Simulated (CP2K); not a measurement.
# C2H6OSn (SMILES C1[CH2][SnH2][O]1) at PM6

Aim: the vertical ionisation energy of C2H6OSn at PM6, from 2 runs. 

Program for the calculation: CP2K 2026.2.

### 1 The structure to begin with

C2H6OSn has 10 atoms, charge 0, and is taken as a singlet. SMILES: `C1[CH2][SnH2][O]1`. Geometry: a GFN2-xTB relaxation, a rough one for these elements and not checked as a minimum.

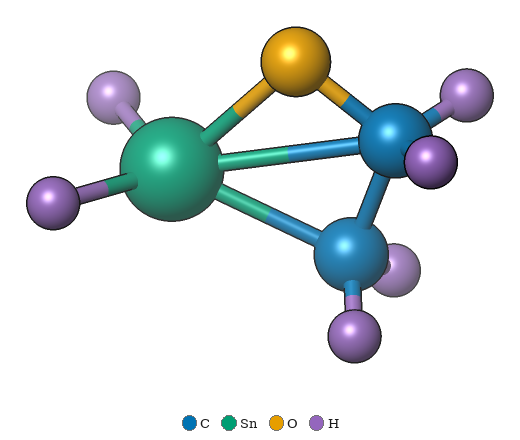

Viewed from a chosen angle; carbon blue, tin teal, oxygen amber, hydrogen purple.

### 2 Energy and forces at PM6

The input, qs.inp:

```
&GLOBAL
   PROJECT_NAME qs
   RUN_TYPE ENERGY_FORCE
   PRINT_LEVEL MEDIUM
&END GLOBAL

&FORCE_EVAL
   METHOD QS
   &DFT
      &QS
         METHOD PM6
         EPS_DEFAULT 1.0E-10
         &SE
            &COULOMB
               CUTOFF [angstrom] 50
               RC_RANGE [angstrom] 0
            &END COULOMB
            &EXCHANGE
               CUTOFF [angstrom] 50
               RC_RANGE [angstrom] 0
            &END EXCHANGE
         &END SE
      &END QS
      ! cluster boundary conditions
      &POISSON
         PERIODIC NONE
         POISSON_SOLVER ANALYTIC
      &END POISSON
      ! self-consistent field
      &SCF
         SCF_GUESS ATOMIC
         EPS_SCF 1.0E-07
         MAX_SCF 100
         ADDED_MOS 2
         &DIAGONALIZATION
            ALGORITHM STANDARD
         &END DIAGONALIZATION
         &MIXING
            METHOD DIRECT_P_MIXING
            ALPHA 0.4
         &END MIXING
      &END SCF
      &PRINT
         &MOMENTS
            PERIODIC F
            REFERENCE COM
            MAX_MOMENT 1
         &END MOMENTS
         &MO ON
            ENERGIES T
            OCCUPATION_NUMBERS T
            NDIGITS 6
            &EACH
               QS_SCF 0
            &END EACH
            ADD_LAST NUMERIC
         &END MO
         &HIRSHFELD OFF
         &END HIRSHFELD
      &END PRINT
   &END DFT
   ! structure
   &SUBSYS
      &CELL
         ABC 12.6 10.7 12
         PERIODIC NONE
      &END CELL
      &COORD
         C     -0.824390     0.728970    -0.496620
         C     -0.588740    -0.773080    -0.316250
         Sn     1.266770    -0.255250     0.739880
         O      0.266590     1.406690     0.089100
         H     -0.885030     0.997120    -1.553970
         H     -1.748070     1.046260    -0.007110
         H     -1.337700    -1.272620     0.292770
         H     -0.436400    -1.313180    -1.247230
         H      1.449270    -0.233570     2.449610
         H      2.837700    -0.331350     0.049820
      &END COORD
      &TOPOLOGY
         &CENTER_COORDINATES
         &END CENTER_COORDINATES
      &END TOPOLOGY
   &END SUBSYS
   &PRINT
      &FORCES ON
      &END FORCES
   &END PRINT
&END FORCE_EVAL
```

The run is started by

```sh
$ OMP_NUM_THREADS=1 cp2k.psmp qs.inp > qs.out
```

What it wrote:

```text
CP2K| version string:                                       CP2K version 2026.2
[...]
 GLOBAL| Method name                                                        CP2K
[...]
 GLOBAL| Run type                                                   ENERGY_FORCE
[...]
                             - Atoms:                                         10
[...]
                             - Spherical basis functions:                     22
[...]
 Number of electrons:                                                         24
[...]
     1 P_Mix/Diag. 0.40E+00    0.0     0.81468763       -19.4115369042 -1.94E+01
[...]
    21 DIIS/Diag.  0.49E-07    0.0     0.00000007       -25.3645893994 -8.53E-14
  *** SCF run converged in    21 steps ***
  Core-core repulsion energy [eV]:                           1462.34219086242501
  Core Hamiltonian energy [eV]:                             -1122.44795229631723
  Two-electron integral energy [eV]:                        -2060.19963415377106
  Electronic energy [eV]:                                   -2152.54776937320275
  Total energy [eV]:                                         -690.20557851077763
  Atomic reference energy [eV]:                               690.44227071090131
  Heat of formation [kcal/mol]:                                 5.45825223484542
[...]
 SE_DIPOLE| Moment [Debye]         -1.42360480       3.78530510      -1.00267345
 SE_DIPOLE| Derivative [a.u.]       0.00000000       0.00000000       0.00000000
 ENERGY| Total FORCE_EVAL ( QS ) energy [hartree]            -25.364589399391349
 FORCES| Atomic forces [hartree/bohr]
 FORCES|   Atom     x               y               z               |f|
 FORCES|      1 -1.74985324E-02 -7.59297489E-03 -9.82245260E-03   2.14553601E-02
 FORCES|      2  6.96984219E-03 -5.72266932E-03  4.16771253E-03   9.93466013E-03
 FORCES|      3  2.88926710E-02 -7.77714924E-03  1.76284959E-02   3.47280054E-02
 FORCES|      4  5.25111018E-03  1.79410191E-02  2.37715167E-03   1.88442345E-02
 FORCES|      5  1.51714568E-03  4.83379722E-03 -6.25937157E-03   8.05276716E-03
 FORCES|      6 -4.45144719E-03  5.21341139E-03  4.34188847E-03   8.11461865E-03
 FORCES|      7  1.92311013E-03 -1.06286095E-03 -1.27150663E-03   2.53865222E-03
 FORCES|      8 -4.37427660E-04 -1.17786390E-03  2.17493489E-03   2.51178186E-03
 FORCES|      9 -8.46529867E-03 -2.50051866E-03 -1.16893842E-02   1.46477158E-02
 FORCES|     10 -1.37011733E-02 -2.15419077E-03 -1.64746851E-03   1.39669911E-02
 FORCES| Sum    -9.05525654E-16 -5.27355937E-16 -9.64506253E-16
 FORCES| Total atomic force                                       1.42420269E-15
[...]
```

It took 0.86 s on 1 thread of AMD EPYC 9R45 (Zen 5), shared host; peak memory 0.19 GiB.

### 3 The doublet cation

The input, job.inp:

```
&GLOBAL
  PROJECT job
  RUN_TYPE ENERGY_FORCE
  PRINT_LEVEL MEDIUM
&END GLOBAL

&FORCE_EVAL
  METHOD Quickstep
  &DFT
    CHARGE 1
    MULTIPLICITY 2
    SPIN_POLARIZED T
    # Quickstep
    &QS
      METHOD PM6
      EPS_DEFAULT 1.0E-10
      &SE
        &COULOMB
          CUTOFF [angstrom] 50
          RC_RANGE [angstrom] 0
        &END COULOMB
        &EXCHANGE
          CUTOFF [angstrom] 50
          RC_RANGE [angstrom] 0
        &END EXCHANGE
      &END SE
    &END QS
    &POISSON
      PERIODIC NONE
      POISSON_SOLVER ANALYTIC
    &END POISSON
    # SCF settings
    &SCF
      SCF_GUESS ATOMIC
      EPS_SCF 1.0E-07
      MAX_SCF 80
      ADDED_MOS 8
      &DIAGONALIZATION
        ALGORITHM STANDARD
      &END DIAGONALIZATION
      &MIXING
        METHOD DIRECT_P_MIXING
        ALPHA 0.4
      &END MIXING
    &END SCF
    &PRINT
      &MOMENTS
        PERIODIC F
        REFERENCE COM
        MAX_MOMENT 1
      &END MOMENTS
      &MO ON
        ENERGIES T
        OCCUPATION_NUMBERS T
        NDIGITS 6
        &EACH
          QS_SCF 0
        &END EACH
        ADD_LAST NUMERIC
      &END MO
      &HIRSHFELD OFF
      &END HIRSHFELD
    &END PRINT
  &END DFT
  # atoms, cell and kinds
  &SUBSYS
    # vacuum box
    &CELL
      ABC [angstrom] 12.6 10.7 12
      PERIODIC NONE
    &END CELL
    &COORD
      C     -0.824390     0.728970    -0.496620
      C     -0.588740    -0.773080    -0.316250
      Sn     1.266770    -0.255250     0.739880
      O      0.266590     1.406690     0.089100
      H     -0.885030     0.997120    -1.553970
      H     -1.748070     1.046260    -0.007110
      H     -1.337700    -1.272620     0.292770
      H     -0.436400    -1.313180    -1.247230
      H      1.449270    -0.233570     2.449610
      H      2.837700    -0.331350     0.049820
    &END COORD
    &TOPOLOGY
      &CENTER_COORDINATES
      &END CENTER_COORDINATES
    &END TOPOLOGY
  &END SUBSYS
  &PRINT
    &FORCES ON
    &END FORCES
  &END PRINT
&END FORCE_EVAL
```

The run is started by

```sh
$ OMP_NUM_THREADS=1 cp2k.psmp -i job.inp -o job.out
```

What it wrote:

```text
CP2K| version string:                                       CP2K version 2026.2
[...]
 GLOBAL| Method name                                                        CP2K
[...]
 GLOBAL| Run type                                                   ENERGY_FORCE
[...]
                             - Atoms:                                         10
[...]
                             - Spherical basis functions:                     22
[...]
 Number of electrons:                                                         12
[...]
     1 P_Mix/Diag. 0.40E+00    0.0     0.40888001       -19.0148965891 -1.90E+01
[...]
    26 DIIS/Diag.  0.94E-07    0.0     0.00000005       -25.0520245849 -1.56E-13
  *** SCF run converged in    26 steps ***
  Core-core repulsion energy [eV]:                           1462.34219086242501
  Core Hamiltonian energy [eV]:                             -1079.58359662554926
  Two-electron integral energy [eV]:                        -2128.91770320313208
  Electronic energy [eV]:                                   -2144.04244822711553
  Total energy [eV]:                                         -681.70025736469029
  Atomic reference energy [eV]:                               690.44227071090131
  Heat of formation [kcal/mol]:                               201.59563288978424
[...]
 SE_DIPOLE| Moment [Debye]          1.51853129      -0.52530297       0.85667045
 SE_DIPOLE| Derivative [a.u.]       0.00000000       0.00000000       0.00000000
 ENERGY| Total FORCE_EVAL ( QS ) energy [hartree]            -25.052024584940114
 FORCES| Atomic forces [hartree/bohr]
 FORCES|   Atom     x               y               z               |f|
 FORCES|      1  5.40242705E-03 -2.42997083E-02  3.00001135E-03   2.50731352E-02
 FORCES|      2  1.26496678E-02  1.78752233E-02  6.83563669E-03   2.29404366E-02
 FORCES|      3  5.65057753E-02 -5.33521826E-02  3.53447270E-02   8.53733434E-02
 FORCES|      4 -3.44717790E-02  4.20744687E-02 -2.11145994E-02   5.83471574E-02
 FORCES|      5 -1.82722485E-03  1.29088492E-02 -1.38633390E-02   1.90307463E-02
 FORCES|      6 -1.24215434E-02  1.36468234E-02  5.16089424E-03   1.91615594E-02
 FORCES|      7 -1.30825706E-03 -4.45004738E-03 -2.56853919E-04   4.64547437E-03
 FORCES|      8 -1.27137948E-03 -4.63898695E-03 -9.98296153E-04   4.91255544E-03
 FORCES|      9 -1.02510107E-02  2.90805660E-05 -9.92823012E-03   1.42707330E-02
 FORCES|     10 -1.30066756E-02  2.06480031E-04 -4.17995074E-03   1.36633903E-02
 FORCES| Sum    -4.02455846E-16 -3.88578059E-16 -5.96744876E-16
 FORCES| Total atomic force                                       8.17965808E-16
[...]
```

It took 0.9 s on 1 thread of AMD EPYC 9R45 (Zen 5), shared host; peak memory 0.19 GiB.

### 4 Outcome

Level: PM6.

| quantity | value |
| --- | --- |
| singlet C2H6OSn: total energy | -25.36459 Eh |
| singlet C2H6OSn: dipole moment | 4.17 D |
| singlet C2H6OSn: HOMO energy | -9.13 eV |
| singlet C2H6OSn: LUMO energy | 0.65 eV |
| singlet C2H6OSn: HOMO–LUMO gap | 9.78 eV |
| singlet C2H6OSn: heat of formation at this unrelaxed shape | 5.5 kcal/mol |
| singlet C2H6OSn: largest force on an atom | 1.786 eV/Å |
| doublet cation: total energy | -25.05202 Eh |
| doublet cation: HOMO energy (highest over α and β) | -15.55 eV |
| doublet cation: LUMO energy (lowest over α and β) | -7.88 eV |
| doublet cation: heat of formation at this unrelaxed shape | 201.6 kcal/mol |
| doublet cation: largest force on an atom | 4.390 eV/Å |
| vertical ionisation energy (to the doublet cation) | 8.505 eV |

Removing an electron at fixed nuclei costs 8.51 eV (196 kcal/mol). The largest force (singlet C2H6OSn) is 1.79 eV/Å: the shape isn't a stationary point for this species at this level.
